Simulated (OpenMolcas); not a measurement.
Multiconfigurational calculation for Re⁶⁺ complex

Re⁶⁺ with 6 ligands (H2O; octahedron, 1.85 Å), with no charges around it. Computed at this level: state-averaged SS-CASPT2, IPEA shift 0.25, imaginary shift 0.1 hartree, closed shells 5s 5p of the metal and the valence shells of the ligands correlated, active space 1 electron in the shell 5d, basis ANO-RCC-VTZP on the metal and ANO-RCC-VDZP on the ligands, DKH2 scalar Hamiltonian, spin-orbit coupling by RASSI with atomic mean-field integrals (OpenMolcas).

### Input
```
&GATEWAY
Coord
19

Re 0.0 0.0 0.0
O 1.850000 0.000000 0.000000
H 2.426978 0.779741 0.000000
H 2.426978 -0.779741 0.000000
O 0.000000 1.850000 0.000000
H 0.000000 2.426978 0.779741
H 0.000000 2.426978 -0.779741
O -1.850000 0.000000 0.000000
H -2.426978 0.779741 0.000000
H -2.426978 -0.779741 0.000000
O 0.000000 -1.850000 0.000000
H 0.000000 -2.426978 0.779741
H 0.000000 -2.426978 -0.779741
O 0.000000 0.000000 1.850000
H 0.779741 0.000000 2.426978
H -0.779741 0.000000 2.426978
O 0.000000 0.000000 -1.850000
H 0.779741 0.000000 -2.426978
H -0.779741 0.000000 -2.426978
Basis=Re.ANO-RCC-VTZP,H.ANO-RCC-VDZP,O.ANO-RCC-VDZP
Group=XYZ
NoMove
AngMom=0.0 0.0 0.0
AMFI
RICD
&SEWARD
&RASSCF
FileOrb=start.orb
Symmetry=1
Spin=2
nActEl=1 0 0
Inactive=30 34
Ras2=5 0
CIRoot=5 5 1
SDav=5
CIMx=300
Iter=150 100
PrWF=0.3
OrbListing=Nothing
MaxOrb=0
LevShft=1.0
>>> COPY $Project.JobIph JOB001
&RASSI
NrOfJobIphs=1 5
1 2 3 4 5
IphNames
JOB001
EJob
SpinOrbit
DIPRint=1.0
SOCoupling=1000.0
Subsets=2
Property=9
'ANGMOM' 1 'ANGMOM' 2 'ANGMOM' 3 'MLTPL  1' 1 'MLTPL  1' 2 'MLTPL  1' 3
'AMFI' 1 'AMFI' 2 'AMFI' 3
SOProperty=3
'ANGMOM' 1 'ANGMOM' 2 'ANGMOM' 3
>>> COPY JOB001 $Project.JobIph
&CASPT2
Multistate=5 1 2 3 4 5
NoMult
Frozen=17 19
IPEA=0.25
Imaginary=0.1
MaxIter=60
WThr=0.0 0.3 0.05
PrWF=0.5
NoMix
```

The file start.orb holds starting orbitals from an earlier step. A driver script formed the levels outside the program, from RASSI's spin-orbit matrix and the CASPT2 energies (for multi-state variants, the effective Hamiltonian), averaged over the components of each term or state. The log and the time are those of the CASPT2 step.

Launched with:
```bash
OMP_NUM_THREADS=1 MOLCAS_MEM=2457 MOLCAS_PROJECT=a pymolcas a.inp > a.log  # once for each step of the input, in one work folder
```

### Log (extracts)
```
--- CASPT2 ---
Orbital specifications:
      -----------------------

      Symmetry species                           1   2
                                                ag  au
      Frozen orbitals                           17  19
      Inactive orbitals                         13  15
      Active orbitals                            5   0
      Secondary orbitals                        88  91
      Deleted orbitals                           0   0
      Number of basis functions                123 125
Type of calculation                        SS-CASPT2
      Fock operator                              state-specific
      IPEA shift                                 0.25
      Real shift                                 0.00
      Imaginary shift                            0.10
      The input orbitals will be transformed to quasi-canonical
Reference energy:      -17128.9637738897
      E2 (Non-variational):      -1.7495180465
      Shift correction:          -0.0016973031
      E2 (Variational):          -1.7512153496
      Total energy:          -17130.7149892393
      Residual norm:              0.0000001326
      Reference weight:           0.67840
      Contributions to the CASPT2 correlation energy
      Active & Virtual Only:         -0.0000000008
      One Inactive Excited:          -0.0823560054
      Two Inactive Excited:          -1.6671620403
Reference energy:      -17128.9637738896
      E2 (Non-variational):      -1.7495172704
      Shift correction:          -0.0016973022
      E2 (Variational):          -1.7512145726
      Total energy:          -17130.7149884622
      Residual norm:              0.0000001327
      Reference weight:           0.67840
      Contributions to the CASPT2 correlation energy
      Active & Virtual Only:         -0.0000000008
      One Inactive Excited:          -0.0823551932
      Two Inactive Excited:          -1.6671620765
::    CASPT2 Root  1     Total energy: -17130.71498924
::    CASPT2 Root  2     Total energy: -17130.71498846
::    CASPT2 Root  3     Total energy: -17130.71498949
::    CASPT2 Root  4     Total energy: -17130.47916557
::    CASPT2 Root  5     Total energy: -17130.47914286
```

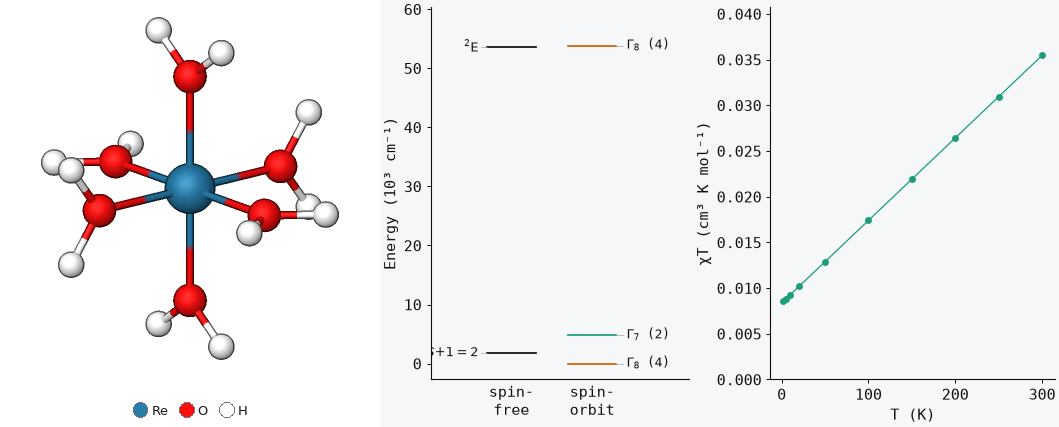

Figure 1. Re⁶⁺ (5d) with 6 ligands, H₂O, at 1.85 Å (arrangement: octahedron, Th), and its levels and susceptibility. Labels give the representation in O, Td, D4 or D3 as the site allows (double group for half-integer spin) where it could be assigned and, in brackets, the degeneracy; spin-free states, where drawn, share the zero of the spin-orbit levels. Powder susceptibility by Van Vleck's formula. The ground level is Γ₈, 4-fold degenerate, 100 % from states of spin multiplicity 2. The next level lies at 4,790 cm⁻¹ (Γ₇). χT is 0.00856 cm³ K mol⁻¹ at 2 K and 0.0355 at 300 K, an effective moment of 0.53 μB.

### Results in brief

```tsv
quantity	value
outcome	converged
energy of the lowest spin-free term	−17130.71499 hartree
energy of the lowest spin-orbit level	−17130.72317 hartree
CASPT2 correlation energy	−1.7512 hartree
largest spread among components of a term	5.0 cm⁻¹
lowest reference weight	0.674
hardware	1 thread of Arm Neoverse V2, 24 GiB of memory available, shared host
wall time	72 s
peak memory	0.65 GiB
```

### Remarks

To bear in mind: covalent bonds, ligand orbitals missing from the active space; distances are set from ionic radii, not optimised.
